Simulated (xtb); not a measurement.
# C₃H₆AlF: property calculation

C₃H₆AlF, computed with GFN1-xTB (xtb 6.7.1 later snapshot).

The geometry comes from this level: GFN2-xTB.

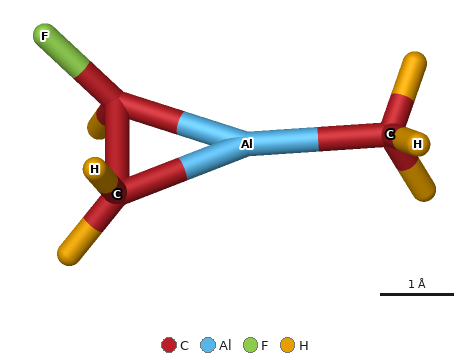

The structure (stick view, seen at a tilt). Sticks mark near contacts.

### Key numbers

- outcome: converged
- electrons treated: 28
- total energy: −15.883189 hartree
- dispersion energy: −0.002756 hartree
- basis functions: 38
- HOMO: −9.87 eV
- LUMO: −7.36 eV
- dipole moment: 5.27 D
- hardware: 1 thread of Arm Neoverse N1, 98 GiB of memory available, shared host
- wall time: 2.4 s
- peak memory: 0.075 GiB

### The input (geom.xyz)
```
11

C     -1.90757     1.18728    -0.63365
Al    -0.29314     0.14274    -0.13528
C      1.13174    -1.19629    -0.28872
C      1.19748    -0.33417     1.07814
F      2.49109     0.06704     1.40373
H     -1.88858     1.47754    -1.69093
H     -2.82502     0.60942    -0.47261
H     -1.98837     2.10543    -0.03728
H      1.90694    -0.81819    -0.96499
H      1.29462    -2.26955    -0.18054
H      0.88081    -0.97125     1.92213
```

### File detailed.inp
```
$chrg 0
$spin 0
$cube
   step=0.35
$write
   density=true
$end
```

Run as:
```bash
xtb geom.xyz --gfn1 -I detailed.inp --sp > xtb.out 2> xtb.err
```

### What the program printed
```
* xtb version 6.7.1
   ID    Z sym.   atoms
    1    6 C      1, 3, 4
    2   13 Al     2
    3    9 F      5
    4    1 H      6-11

           -------------------------------------------------
          |                Calculation Setup                |
           -------------------------------------------------

          program call               : xtb geom.xyz --gfn1 -I detailed.inp --sp
          coordinate file            : geom.xyz
          omp threads                :                     1

########################################################################
[WARNING] Please study the warnings concerning your input carefully
-1- prog_main_parseArguments: The use of '--gfn1' is discouraged, please use '--gfn 1' next time
########################################################################

           -------------------------------------------------
          |                 G F N 1 - x T B                 |
           -------------------------------------------------

      * Hamiltonian:
        H0-scaling (s, p, d)           1.850000    2.250000    2.000000
        zeta-weighting                 0.000000
      * Dispersion:
        s8                             2.400000
        a1                             0.630000
        a2                             5.000000
        s9                             0.000000
      * Repulsion:
        kExp                           1.500000
        rExp                           1.000000
      * Coulomb:
        alpha                          2.000000
        third order                    atomic
        anisotropic                    false
      * Halogen bond correction:
        rad-scale                      1.300000
        damping                        0.440000

          ...................................................
          :                      SETUP                      :
          :.................................................:
          :  # basis functions                  38          :
          :  # atomic orbitals                  37          :
          :  # shells                           23          :
          :  # electrons                        28          :
          :  # halogen bonds                     0          :
          :  max. iterations                   250          :
          :  Hamiltonian                  GFN1-xTB          :
          :  restarted?                      false          :
          :  GBSA solvation                  false          :
          :  PC potential                    false          :
          :  electronic temp.          300.0000000     K    :
          :  accuracy                    1.0000000          :
          :  -> integral cutoff          0.2500000E+02      :
          :  -> integral neglect         0.1000000E-07      :
          :  -> SCF convergence          0.1000000E-05 Eh   :
          :  -> wf. convergence          0.2000000E-04 e    :
          :  Broyden damping             0.4000000          :
          :  net charge                          0          :
          :  unpaired electrons                  0          :
          ...................................................

 iter      E             dE          RMSdq      gap      omega  full diag
   1    -15.9925473 -0.159925E+02  0.773E+00    2.62       0.0  T
   2    -16.0079286 -0.153813E-01  0.464E+00    2.53       1.0  T
   3    -16.0069869  0.941757E-03  0.731E-01    2.50       1.0  T
   4    -16.0090363 -0.204942E-02  0.129E-01    2.51       1.0  T
   5    -16.0091002 -0.639060E-04  0.254E-02    2.51       1.2  T
   6    -16.0091042 -0.403158E-05  0.384E-03    2.51       7.8  T
   7    -16.0091045 -0.309755E-06  0.120E-03    2.51      25.1  T
   8    -16.0091045 -0.130603E-07  0.460E-04    2.51      65.6  T
   9    -16.0091045 -0.106151E-08  0.716E-05    2.51     421.1  T
  10    -16.0091045 -0.952127E-12  0.174E-05    2.51    1730.7  T

   *** convergence criteria satisfied after 10 iterations ***

         #    Occupation            Energy/Eh            Energy/eV
      -------------------------------------------------------------
         1        2.0000           -0.8000155             -21.7695
       ...           ...                  ...                  ...
         8        2.0000           -0.5365306             -14.5997
         9        2.0000           -0.5130310             -13.9603
        10        2.0000           -0.4986824             -13.5698
        11        2.0000           -0.4887841             -13.3005
        12        2.0000           -0.4481881             -12.1958
        13        2.0000           -0.4105938             -11.1728
        14        2.0000           -0.3628948              -9.8749 (HOMO)
        15                         -0.2705584              -7.3623 (LUMO)
        16                         -0.1504796              -4.0948
        17                         -0.1453530              -3.9553
        18                         -0.1271447              -3.4598
        19                         -0.1219048              -3.3172
       ...                                ...                  ...
        37                          1.0713798              29.1537
      -------------------------------------------------------------
                  HL-Gap            0.0923364 Eh            2.5126 eV
             Fermi-level           -0.3167266 Eh           -8.6186 eV

 SCC (total)                   0 d,  0 h,  0 min,  0.012 sec
 SCC setup                      ...        0 min,  0.000 sec (  0.924%)
 Dispersion                     ...        0 min,  0.000 sec (  0.388%)
 classical contributions        ...        0 min,  0.000 sec (  0.092%)
 integral evaluation            ...        0 min,  0.003 sec ( 21.550%)
 iterations                     ...        0 min,  0.004 sec ( 33.339%)
 molecular gradient             ...        0 min,  0.005 sec ( 42.448%)
 printout                       ...        0 min,  0.000 sec (  1.130%)

         :::::::::::::::::::::::::::::::::::::::::::::::::::::
         ::                     SUMMARY                     ::
         :::::::::::::::::::::::::::::::::::::::::::::::::::::
         :: total energy             -15.883189050835 Eh    ::
         :: gradient norm              0.019311468604 Eh/a0 ::
         :: HOMO-LUMO gap              2.512601728652 eV    ::
         ::.................................................::
         :: SCC energy               -16.009104543205 Eh    ::
         :: -> electrostatic           0.026344661585 Eh    ::
         :: repulsion energy           0.128671454782 Eh    ::
         :: dispersion energy         -0.002755962412 Eh    ::
         :: halogen bond corr.         0.000000000000 Eh    ::
         :: add. restraining           0.000000000000 Eh    ::
         :: total charge              -0.000000000000 e     ::
         :::::::::::::::::::::::::::::::::::::::::::::::::::::

           -------------------------------------------------
          |                Property Printout                |
           -------------------------------------------------

    * Orbital Energies and Occupations

         #    Occupation            Energy/Eh            Energy/eV
      -------------------------------------------------------------
         1        2.0000           -0.8000155             -21.7695
         2        2.0000           -0.6438070             -17.5189
         3        2.0000           -0.6138429             -16.7035
         4        2.0000           -0.5797694             -15.7763
         5        2.0000           -0.5425833             -14.7644
         6        2.0000           -0.5397809             -14.6882
         7        2.0000           -0.5372978             -14.6206
         8        2.0000           -0.5365306             -14.5997
         9        2.0000           -0.5130310             -13.9603
        10        2.0000           -0.4986824             -13.5698
        11        2.0000           -0.4887841             -13.3005
        12        2.0000           -0.4481881             -12.1958
        13        2.0000           -0.4105938             -11.1728
        14        2.0000           -0.3628948              -9.8749 (HOMO)
        15                         -0.2705584              -7.3623 (LUMO)
        16                         -0.1504796              -4.0948
        17                         -0.1453530              -3.9553
        18                         -0.1271447              -3.4598
        19                         -0.1219048              -3.3172
        20                         -0.1017068              -2.7676
        21                         -0.0887142              -2.4140
        22                         -0.0851567              -2.3172
        23                         -0.0426878              -1.1616
        24                          0.0010652               0.0290
        25                          0.0179184               0.4876
       ...                                ...                  ...
        37                          1.0713798              29.1537
      -------------------------------------------------------------
                  HL-Gap            0.0923364 Eh            2.5126 eV
             Fermi-level           -0.3167266 Eh           -8.6186 eV

  Mulliken/CM5 charges         n(s)   n(p)   n(d)
     1     -0.18615 -0.29886   1.031  3.155  0.000
     2      0.34007  0.21912   1.388  0.956  0.316
     3     -0.22472 -0.29121   1.050  3.175  0.000
     4      0.07286  0.06650   1.068  2.859  0.000
     5     -0.29312 -0.31660   1.825  5.468  0.000
     6      0.05971  0.11275   0.940  0.000  0.000
     7      0.05887  0.11197   0.941  0.000  0.000
     8      0.05886  0.11179   0.941  0.000  0.000
     9      0.05625  0.11429   0.944  0.000  0.000
    10      0.03853  0.09180   0.961  0.000  0.000
    11      0.01883  0.07844   0.981  0.000  0.000

Wiberg/Mayer (AO) data.
largest (>0.10) Wiberg bond orders for each atom

 ---------------------------------------------------------------------------
     #   Z sym  total        # sym  WBO       # sym  WBO       # sym  WBO
 ---------------------------------------------------------------------------
     1   6      3.960 --     8      0.937     6      0.936     7      0.935
                             2      0.861     3      0.151     4      0.117
     2  13      2.929 --     3      0.872     1      0.861     4      0.804
     3   6      3.926 --     4      0.988    10      0.948     9      0.914
                             2      0.872     1      0.151
     4   6      3.721 --     3      0.988    11      0.927     5      0.867
                             2      0.804     1      0.117
     5   9      1.039 --     4      0.867
     6   1      0.995 --     1      0.936
     7   1      0.995 --     1      0.935
     8   1      0.997 --     1      0.937
     9   1      1.000 --     3      0.914
    10   1      1.003 --     3      0.948
    11   1      1.017 --     4      0.927
 ---------------------------------------------------------------------------

Topologies differ in total number of bonds
Writing topology from bond orders to xtbtopo.mol

 dipole moment from electron density (au)
     X       Y       Z
  -1.8959   0.3141  -0.7745  total (Debye):    5.266

 cube_pthr     :   0.050
 cube_step     :   0.350
 cube_boundoffset     :   3.000
 non-zero P (%):  26.586   nmat:     197
 Grid Boundaries (x y z) :
   7.7074778517807330        6.9786860745596142        6.6322992759166866
  -8.3385140965752367       -7.2888279261323206       -6.1953945959044416
 Total # of points       69782
 writing density.cub
 N    (numint) : 18.936
cpu  time for cube

           -------------------------------------------------
          | TOTAL ENERGY              -15.883189050835 Eh   |
          | GRADIENT NORM               0.019311468604 Eh/α |
          | HOMO-LUMO GAP               2.512601728652 eV   |
           -------------------------------------------------

------------------------------------------------------------------------
------------------------------------------------------------------------
 total:
 *  cpu-time:     0 d,  0 h,  0 min,  2.347 sec
 * ratio c/w:     0.999 speedup
 SCF:
 *  cpu-time:     0 d,  0 h,  0 min,  0.012 sec
 * ratio c/w:     0.991 speedup
```

### Standard error
```
normal termination of xtb
```

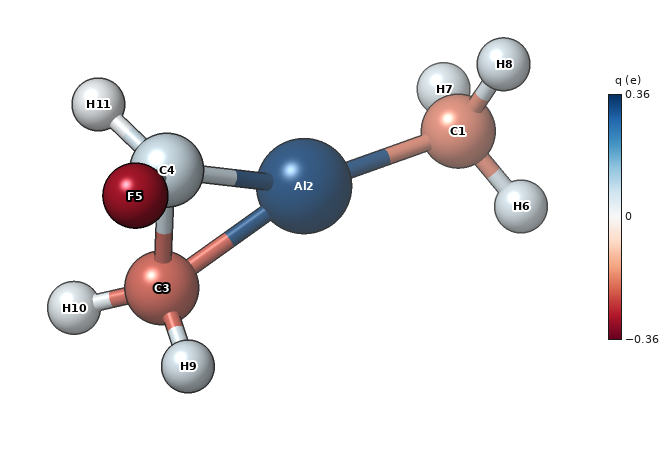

Mulliken charges, as the colour of each atom (ball-and-stick view, seen at a tilt; atoms are numbered from 1 in the order of the input). By element: C −0.22 to +0.07, Al +0.34, F −0.29 and H +0.02 to +0.06 e.
